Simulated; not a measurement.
C$_{2}$HSi: several calculations on one system

Part 1: Relaxation

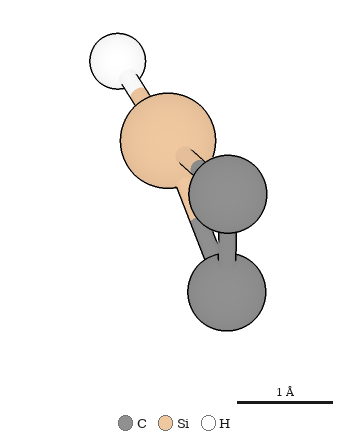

Starting structure of C$_{2}$HSi (multiplicity 2). The picture is a ball-and-stick view, seen from a free direction.

The run was meant to prepare an end point of a later path (hydrogen shift) calculation, from a guessed geometry; whether the relaxed structure still is that end point isn't judged here.

All numbers below come from an electronic-structure code, UKS B3LYP/def2-SVP.

Input
```yaml
crystal:
  periodic: [false, false, false]
  atoms:
    - { symbol: C, position_ang: [-0.16492, -0.42802, 1.30926] }
    - { symbol: C, position_ang: [1.11669, -0.33756, 0.77578] }
    - { symbol: Si, position_ang: [-0.16039, 0.15742, -0.43652] }
    - { symbol: H, position_ang: [-0.79138, 0.60817, -1.64851] }
magnetization:
  spin_polarized: true
  initial_magnetization: 1
basis:
  gaussian: { orbitals: def2-SVP }
hamiltonian:
  xc: b3lyp
relax:
  f_tol: 0.02
  max_steps: 50
output:
  orbitals: {}
```

Launched with:
```bash
dft run input.yaml --threads 1 --pin off --max-ram 2048MiB --backend cpu --events-out ev --progress --plain --runs-dir out
```

**Predict the outcome.**

Si3 moves most after the best rigid fit: 0.56 Å. By element the largest moves are Si 0.56 Å, H 0.36 Å, C 0.19 Å. Some distances before and after: C1–C2 1.391 → 1.267 Å, Si3–H4 1.439 → 1.515 Å, C2–Si3 1.829 → 1.862 Å, C1–Si3 1.841 → 1.848 Å. Bond angles that change, for instance: C2–Si3–H4 161.7° → 120.9°, C1–Si3–H4 153.8° → 118.9°, C1–Si3–C2 44.5° → 39.9°. Among other motions, torsion angles change about C2–Si3 by about 80°, C1–Si3 by about 75°. Over 18 accepted moves (19 points after the start) the energy falls by 67.9 kJ/mol. Largest force component: 2.4 eV/Å at the start, 0.02 eV/Å at the end. The line search rejected the trial step at point 12 of the run, counted from 0.

History of the run:

```json
{"step": "0", "E − E(0), kJ/mol": "0.00", "largest force component, eV/Å": "2.3711", "note": ""}
{"step": "1", "E − E(0), kJ/mol": "-9.47", "largest force component, eV/Å": "1.0631", "note": ""}
{"step": "2", "E − E(0), kJ/mol": "-18.23", "largest force component, eV/Å": "0.9245", "note": ""}
{"step": "3", "E − E(0), kJ/mol": "-39.22", "largest force component, eV/Å": "3.5979", "note": ""}
{"step": "4", "E − E(0), kJ/mol": "-56.55", "largest force component, eV/Å": "1.0563", "note": ""}
{"step": "5", "E − E(0), kJ/mol": "-60.89", "largest force component, eV/Å": "0.2565", "note": ""}
{"step": "6", "E − E(0), kJ/mol": "-61.37", "largest force component, eV/Å": "0.1389", "note": ""}
{"step": "7", "E − E(0), kJ/mol": "-61.60", "largest force component, eV/Å": "0.2237", "note": ""}
{"step": "8", "E − E(0), kJ/mol": "-61.91", "largest force component, eV/Å": "1.4684", "note": ""}
{"step": "9", "E − E(0), kJ/mol": "-61.99", "largest force component, eV/Å": "0.1918", "note": ""}
{"step": "10", "E − E(0), kJ/mol": "-63.21", "largest force component, eV/Å": "0.1682", "note": ""}
{"step": "11", "E − E(0), kJ/mol": "-63.84", "largest force component, eV/Å": "0.1698", "note": ""}
{"step": "12", "E − E(0), kJ/mol": "-55.23", "largest force component, eV/Å": "2.7956", "note": "rejected"}
{"step": "13", "E − E(0), kJ/mol": "-65.67", "largest force component, eV/Å": "0.4793", "note": ""}
{"step": "14", "E − E(0), kJ/mol": "-66.00", "largest force component, eV/Å": "1.0701", "note": ""}
{"step": "15", "E − E(0), kJ/mol": "-67.04", "largest force component, eV/Å": "0.3543", "note": ""}
{"step": "16", "E − E(0), kJ/mol": "-67.12", "largest force component, eV/Å": "0.5367", "note": ""}
{"step": "17", "E − E(0), kJ/mol": "-67.77", "largest force component, eV/Å": "0.0602", "note": ""}
{"step": "18", "E − E(0), kJ/mol": "-67.81", "largest force component, eV/Å": "0.0326", "note": ""}
{"step": "19", "E − E(0), kJ/mol": "-67.93", "largest force component, eV/Å": "0.0198", "note": ""}
```

Final geometry:

```xyz
4

C    -0.1551   -0.4917    1.1632
C     1.0141   -0.4552    0.6756
Si   -0.1208    0.6859   -0.2609
H    -0.7382    0.2610   -1.5779
```

The end point in the same view:

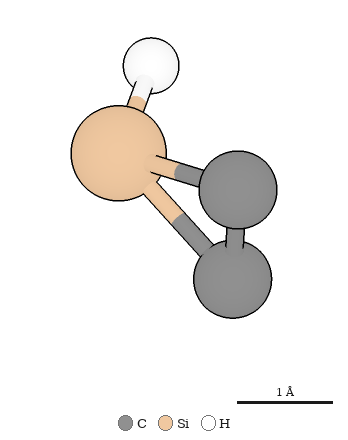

Part 2: Relaxation

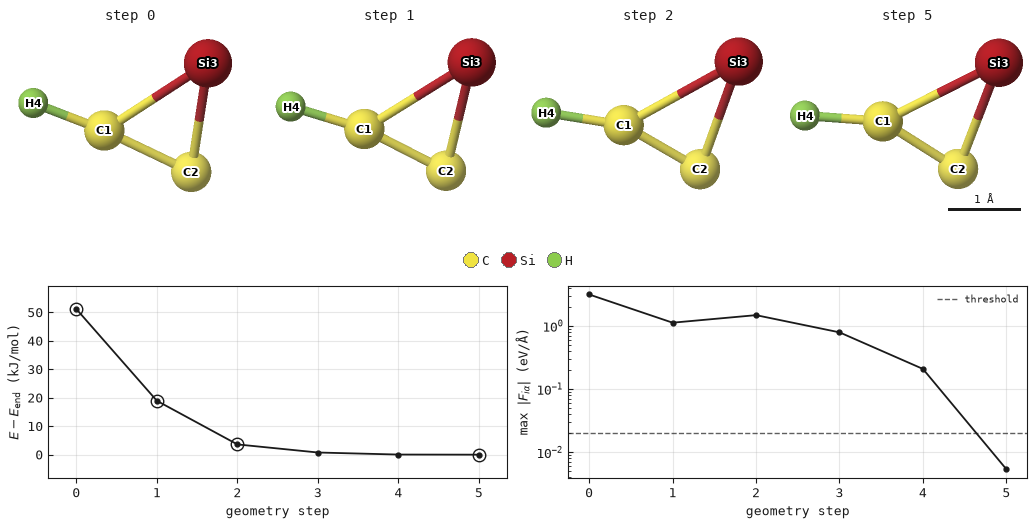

Frames of a relaxation of C2HSi (multiplicity 2), marked on the history of the run. A ball-and-stick model, seen at a tilt.

The run was meant to prepare an end point of a later path (hydrogen shift) calculation, from a guessed geometry; whether the relaxed structure still is that end point isn't judged here.

Computed with UKS B3LYP/def2-SVP. (collinear spin; force threshold 0.02 eV/Å; at most 50 steps)

Question: Describe the path.

Answer: The energy falls by 51.2 kJ/mol in 5 geometry steps. The largest force component goes from 3.1 to 0.0054 eV/Å. The largest move after the best rigid fit is that of H4, 0.22 Å. Largest moves by element: H 0.22 Å, Si 0.19 Å, C 0.15 Å. Some distances before and after: C1–C2 1.391 → 1.311 Å, C1–Si3 1.841 → 1.903 Å, C2–Si3 1.829 → 1.866 Å. Bond angles that change, for instance: C2–C1–H4 175.1° → 147.8°, Si3–C1–H4 117.7° → 144.1°, C1–Si3–C2 44.5° → 40.7°. The run took about 10 core-seconds on a shared host. From step 0 to 1: Si3 moves most (0.07 Å), energy −32.2 kJ/mol. From step 1 to 2: Si and H atoms move most (0.11 Å), energy −15.3 kJ/mol. From step 2 to 5: C1 moves most (0.06 Å), energy −3.60 kJ/mol.

```tsv
step	E − E(0), kJ/mol	largest force component, eV/Å
0	0.00	3.1468
1	-32.24	1.1262
2	-47.58	1.4825
3	-50.42	0.7922
4	-51.14	0.2088
5	-51.18	0.0054
```

Part 3: Path

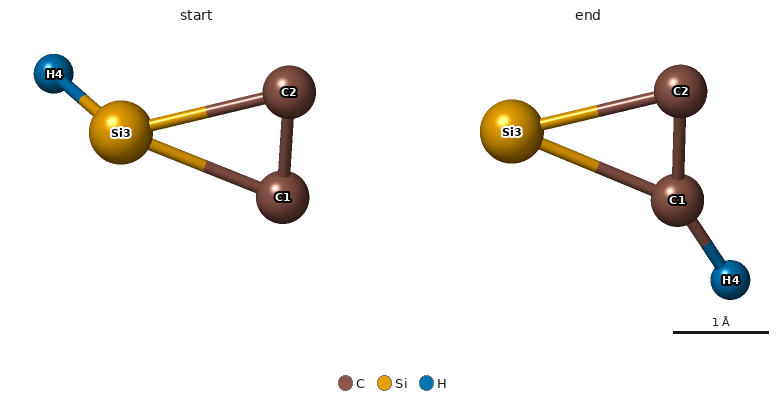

The two relaxed end points of a path for C$_{2}$HSi (multiplicity 2). The picture is a ball-and-stick view, seen at a tilt.

Level of theory: UKS B3LYP/def2-SVP.

Settings: 9 movable images; climbing image; force threshold 0.05 eV/Å; iteration limit 56.

Start:
```xyz
4

C    -0.1241   -0.1691    1.2550
C     0.8771   -0.6847    0.6738
Si    0.0952    0.6178   -0.4030
H    -0.8482    0.2360   -1.5257
```

End:
```xyz
4

C    -0.3069   -0.1812   -0.1891
C     0.5478   -0.5911    0.7169
Si    0.9196    1.1895    0.3008
H    -1.1604   -0.4171   -0.8286
```

Q: What barrier does the band find between them, and by what path?

A: Forward barrier 0.76 eV, backward barrier 2.61 eV, with image 5 at the top; the reaction energy is −1.85 eV. A hydrogen atom shifts from one atom to another. Breaking: Si3–H4 (1.52 → 1.58 at the top → 2.86 Å). Forming: C1–H4 (2.90 → 1.99 at the top → 1.09 Å). The band converged in 14 iterations. The largest component of the band force went from 10 to 0.035 eV/Å. The climbing image converged on the top of the path. Its vibrational analysis gives one imaginary mode (675i cm⁻¹), as a transition state must have.

Energies of the converged images:

| image | path (Å) | E (eV) |
| --- | --- | --- |
| 0 | 0.00 | 0.000 |
| 1 | 0.30 | 0.014 |
| 2 | 0.60 | 0.053 |
| 3 | 0.89 | 0.095 |
| 4 | 1.19 | 0.350 |
| 5 | 1.49 | 0.758 |
| 6 | 1.82 | 0.532 |
| 7 | 2.15 | -0.370 |
| 8 | 2.48 | -1.034 |
| 9 | 2.82 | -1.582 |
| 10 | 3.15 | -1.849 |

The geometry at the top of the path:

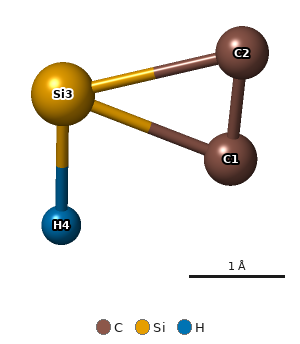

The run took roughly 3 core-minutes on a shared host.
